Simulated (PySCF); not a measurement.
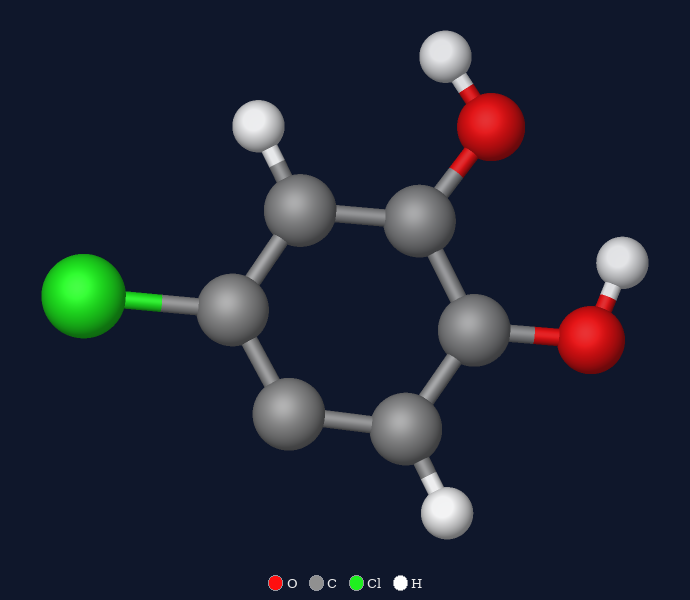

The species is neutral and a spin doublet. The geometry was computed by an optimisation with GFN2-xTB. No frequency run is at hand to confirm it as a minimum. Level of theory: UKS B3LYP, pcH-1 on C Cl H O, non-relativistic (PySCF 2.14.0).

Question: Estimate the ⟨S²⟩ of the determinant.

Answer: 0.758.

Question: Give the isotropic g value at this level.

Answer: 2.00163.

Run time: the PySCF run behind this (13 atoms in its input) needed 3 min (wall time) on one thread of Intel Xeon at 2.5 GHz, with a peak memory of 0.96 GiB. The host was shared, so the time is rough.
